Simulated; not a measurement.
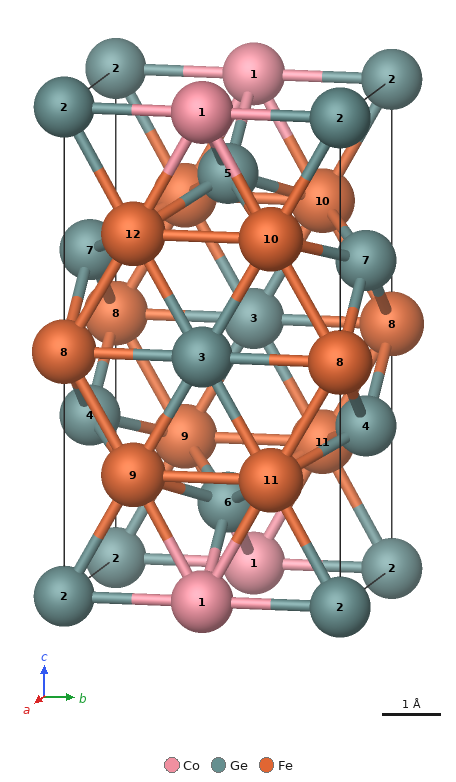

The input geometry (ball-and-stick view of the cell of the calculation, seen slightly off an axis; atoms are numbered from 1 in the order of the input). An atom can appear more than once, as a periodic image. Near neighbours in the periodic cell (some may lie outside the picture): Co has 4 Fe at 2.52 Å and 6 Ge at 2.46 to 2.47 Å; Ge has 2 Co at 2.46 to 2.47 Å and 4 Fe at 2.48 to 2.52 Å; Ge has 6 Fe at 2.46 to 2.49 Å; Fe has 4 Fe at 2.47 Å and 6 Ge at 2.47 to 2.49 Å; Fe has 1 Co at 2.52 Å, 3 Fe at 2.46 to 2.48 Å and 6 Ge at 2.46 to 2.52 Å.

**Single-point calculation, with input and output: Fe$_{5}$CoGe$_{6}$**

The run: single-point calculation of Fe$_{5}$CoGe$_{6}$ (Pmmm, 12 atoms in the cell). Method and program: DFT, PBE, plane waves, PAW.

The structure was made by a generator, so it may or may not be a known phase. The run did not end well. Figures and captions count atoms from 1; the log counts them from 0 in places.

**Input**
```yaml
crystal:
  lattice:
    - [4.0256031, 0.0, 0.0]
    - [0.0, 4.9362651, 0.0]
    - [0.0, 0.0, 8.6581132]
  atoms:
    - { symbol: Co, position: [0.0, 0.5, 0.0] }
    - { symbol: Ge, position: [0.0, 0.0, 0.0] }
    - { symbol: Ge, position: [0.0, 0.5, 0.5] }
    - { symbol: Ge, position: [0.5, 0.0, 0.330914] }
    - { symbol: Ge, position: [0.5, 0.5, 0.836092] }
    - { symbol: Ge, position: [0.5, 0.5, 0.163908] }
    - { symbol: Ge, position: [0.5, 0.0, 0.669086] }
    - { symbol: Fe, position: [0.0, 0.0, 0.5], spin: 1.82 }
    - { symbol: Fe, position: [0.0, 0.250749, 0.253659], spin: 1.55 }
    - { symbol: Fe, position: [0.0, 0.749251, 0.746341], spin: 1.55 }
    - { symbol: Fe, position: [0.0, 0.749251, 0.253659], spin: 1.55 }
    - { symbol: Fe, position: [0.0, 0.250749, 0.746341], spin: 1.55 }
  symmetry: { detect: false }
basis:
  ecutwfc: 420
  precision: f64
kpoints:
  mp_grid: { grid: [10, 8, 6] }
hamiltonian:
  xc: pbe
scf:
  occupations: { method: gaussian, width: 0.1 }
  eigensolver: { kind: davidson }
output:
  forces: true
  eigenvalues: true
  stress: true
magnetization:
  spin_polarized: true
```

Hardware: 4 threads of Intel Xeon @ 2.90GHz (Ice Lake), 192 GiB of memory available, shared host.

Launch command:
```bash
dft run input.yaml --threads 4 --pin off --max-ram 8192MiB --backend cpu --events-out ev --progress --plain --runs-dir out
```

**Output**
```
Engine: dft, x86_64-unknown-linux-gnu
Pseudopotentials: kind: paw
Pseudopotential: Co, paw, valence charge 17, recommended cutoff 420 eV (normal), Co.paw
Pseudopotential: Ge, paw, valence charge 14, recommended cutoff 420 eV (normal), Ge.paw
Pseudopotential: Fe, paw, valence charge 16, recommended cutoff 420 eV (normal), Fe.paw
Functional definition: PBE
  parameter kappa = 0.804
  parameter beta = 0.06672455060314922
  exchange = pbe_x(kappa = kappa, mu = beta*pi^2/3)
  correlation = pbe_c(beta = beta)
Crystal: 12 atoms, lattice volume = 172.049 Å³
Basis set: ecut = 420 eV, 3361 PW (Γ), exchange–correlation on 54×72×120 points (8 copies of the dense FFT grid, shifted against one another)
Bands: 114, of which v1, the nominal top of the filled ones, is band 91 counted from 1 (90 counted from 0)
Symmetry: 1 space group operations
k-points: 244 of 480 (time reversal used)
Non-local potential: Co, projectors of the file, l = 0: 3, l = 1: 2, l = 2: 3, l = 3: 1
Non-local potential: Ge, projectors of the file, l = 0: 2, l = 1: 2, l = 2: 3, l = 3: 1
Non-local potential: Fe, projectors of the file, l = 0: 3, l = 1: 2, l = 2: 3, l = 3: 1
PAW form: soft (Blöchl's): semilocal exchange-correlation on the pseudo side does not see the compensation charge
PAW one-centre angular grid: Co, 590 points (default); XC on 64 Gauss nodes
PAW one-centre angular grid: Ge, 590 points (default); XC on 64 Gauss nodes
PAW one-centre angular grid: Fe, 590 points (default); XC on 64 Gauss nodes
Initial density: superposition of atomic densities (chi_scale 0.1, normalization cell)
Starting moments: Σ|m| = 8.02 μB on 5 of 12 sites
Initial wavefunctions: pseudopotential atomic-orbital guess
Functional: x = pbe(κ = 0.804, μ = 0.2195149727645171), c = pbe(β = 0.06672455060314922)
iter 1 solved again at ethr=3.92e-3 eV; its pass at ethr=1.00e-1 eV (dr2=7.09e0 eV) is discarded
SCF iter   1: F=—  HF=-53293.992495 eV  |F-HF|=—  |Δ(HF+E_count)|=         —  Δρ=3.45e-2 (↑3.05e-2 ↓3.45e-2)  dr2=6.94e0  dr2_m=2.74e-1  M=6.901 μB ∫|m|=7.922 μB  β_m=0.30  ethr=3.92e-3  ⟨swp⟩=3.5  Hψ=264368  notcnv=0
Mixer restart at iter 1: flushing history
preconditioner: auto → Kerker (q_TF=auto, 2.751 Å⁻¹)  [metal: Δε(μ)=0.000 eV  Ē_g=16.264 eV  σ=0.100 eV  W_gap=0.00  n_scr=60 (ndim 8)  ℏωp=32.6 eV  f_vac=0.000  D(μ)=9.27/eV (n_scr^D=88)]
spin=Collinear: Kerker preconditioning applied to the charge; magnetization (m = ρ↑ − ρ↓) channel mixes plain (no charge-response kernel on spin).
SCF iter   2: F=—  HF=-53295.073886 eV  |F-HF|=—  |Δ(HF+E_count)|=    1.08e0  Δρ=2.31e-2 (↑2.07e-2 ↓2.31e-2)  dr2=6.43e0  dr2_m=1.44e-1  M=6.731 μB ∫|m|=7.860 μB  β_m=0.53  ethr=3.83e-3  ⟨swp⟩=2.1  Hψ=111327  notcnv=0  defer=9
SCF iter   3: F=—  HF=-53298.878734 eV  |F-HF|=—  |Δ(HF+E_count)|=    3.80e0  Δρ=2.09e-2 (↑1.57e-2 ↓2.09e-2)  dr2=5.88e0  dr2_m=6.35e-2  M=6.410 μB ∫|m|=7.657 μB  β_m=0.69  ethr=3.55e-3  ⟨swp⟩=3.4  Hψ=113087  notcnv=0  defer=136
SCF iter   4: F=—  HF=-53300.280893 eV  |F-HF|=—  |Δ(HF+E_count)|=    1.40e0  Δρ=1.09e-2 (↑9.76e-3 ↓1.09e-2)  dr2=1.77e0  dr2_m=4.40e-3  M=6.053 μB ∫|m|=7.432 μB  β_m=0.72  ethr=3.25e-3  ⟨swp⟩=4.8  Hψ=135291  notcnv=0  defer=322
SCF iter   5: F=—  HF=-53299.204925 eV  |F-HF|=—  |Δ(HF+E_count)|=    1.08e0  Δρ=2.71e-2 (↑1.44e-2 ↓2.71e-2)  dr2=1.95e0  dr2_m=1.22e-1  M=6.474 μB ∫|m|=7.674 μB  β_m=0.70  ethr=9.78e-4  ⟨swp⟩=5.0  Hψ=157944  notcnv=0  defer=64
SCF iter   6: F=—  HF=-53299.802716 eV  |F-HF|=—  |Δ(HF+E_count)|=   5.98e-1  Δρ=2.42e-2 (↑9.04e-3 ↓2.42e-2)  dr2=1.63e0  dr2_m=1.09e-1  M=6.701 μB ∫|m|=7.866 μB  β_m=0.85  ethr=9.78e-4  ⟨swp⟩=3.0  Hψ=112922  notcnv=0  defer=2
iter 7 solved again at ethr=6.91e-5 eV; its pass at ethr=8.99e-4 eV (dr2=1.25e-1 eV) is discarded
SCF iter   7: F=—  HF=-53299.992256 eV  |F-HF|=—  |Δ(HF+E_count)|=   1.90e-1  Δρ=6.81e-3 (↑4.68e-3 ↓6.81e-3)  dr2=1.27e-1  dr2_m=1.06e-2  M=6.776 μB ∫|m|=8.020 μB  β_m=0.78  ethr=6.91e-5  ⟨swp⟩=2.1  Hψ=236032  notcnv=0  defer=9
SCF iter   8: F=—  HF=-53299.996246 eV  |F-HF|=—  |Δ(HF+E_count)|=         —  Δρ=2.36e-3 (↑2.24e-3 ↓2.36e-3)  dr2=2.94e-2  dr2_m=1.41e-4  M=6.820 μB ∫|m|=8.106 μB  β_m=0.78  ethr=6.91e-5  ⟨swp⟩=4.2  Hψ=148683  notcnv=0  defer=18
Mixer restart at iter 8: flushing history
SCF iter   9: F=—  HF=-53299.996692 eV  |F-HF|=—  |Δ(HF+E_count)|=   4.46e-4  Δρ=2.58e-3 (↑2.23e-3 ↓2.58e-3)  dr2=2.24e-2  dr2_m=1.18e-4  M=6.824 μB ∫|m|=8.098 μB  β_m=0.61  ethr=1.62e-5  ⟨swp⟩=4.0  Hψ=147438  notcnv=0  defer=2
SCF iter  10: F=—  HF=-53299.992891 eV  |F-HF|=—  |Δ(HF+E_count)|=   3.80e-3  Δρ=6.05e-4 (↑5.88e-4 ↓6.05e-4)  dr2=4.32e-3  dr2_m=8.20e-6  M=6.820 μB ∫|m|=8.103 μB  β_m=0.68  ethr=1.24e-5  ⟨swp⟩=4.0  Hψ=119889  notcnv=0  defer=1
SCF iter  11: F=—  HF=-53299.993107 eV  |F-HF|=—  |Δ(HF+E_count)|=   2.16e-4  Δρ=5.85e-4 (↑5.85e-4 ↓5.54e-4)  dr2=2.38e-3  dr2_m=1.90e-5  M=6.825 μB ∫|m|=8.107 μB  β_m=0.61  ethr=2.38e-6  ⟨swp⟩=3.4  Hψ=108318  notcnv=0  defer=1
SCF iter  12: F=—  HF=-53299.993155 eV  |F-HF|=—  |Δ(HF+E_count)|=   4.78e-5  Δρ=4.47e-4 (↑3.04e-4 ↓4.47e-4)  dr2=7.76e-4  dr2_m=1.40e-5  M=6.829 μB ∫|m|=8.109 μB  β_m=0.73  ethr=1.31e-6  ⟨swp⟩=3.1  Hψ=114329  notcnv=0
SCF iter  13: F=—  HF=-53299.993252 eV  |F-HF|=—  |Δ(HF+E_count)|=   9.73e-5  Δρ=1.96e-4 (↑1.96e-4 ↓1.53e-4)  dr2=1.90e-4  dr2_m=6.34e-6  M=6.833 μB ∫|m|=8.113 μB  β_m=0.63  ethr=4.29e-7  ⟨swp⟩=3.1  Hψ=122092  notcnv=0
```

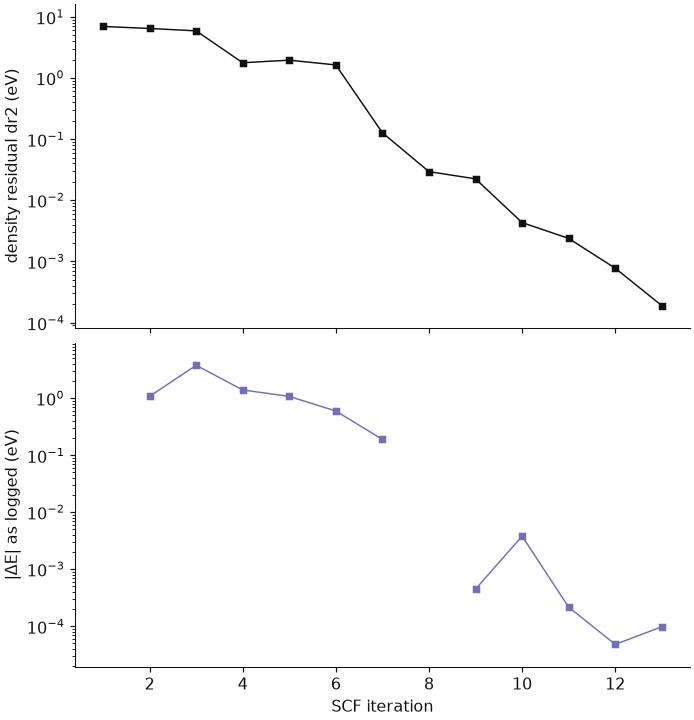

Convergence of the self-consistent field: density residual dr2 and size of the energy change against the SCF iteration. The run ended after 13 iterations.

```
Error: SIGTERM received: cancelled by the caller after 13 completed SCF iterations
```

**What the run reported**

| quantity | value |
| --- | --- |
| outcome | stopped at the time limit |
| space group (tolerance 0.01 Å) | Pmmm (47) |
| wall time | 6.8 min (CPU time 27 min) |
| peak memory | 4.1 GiB |

Settings chosen away from the usual ones: crystal.symmetry set to {"detect": false}; scf.eigensolver.kind set to davidson; basis.precision set to f64. The run was cut off by its time limit, so the output is incomplete.
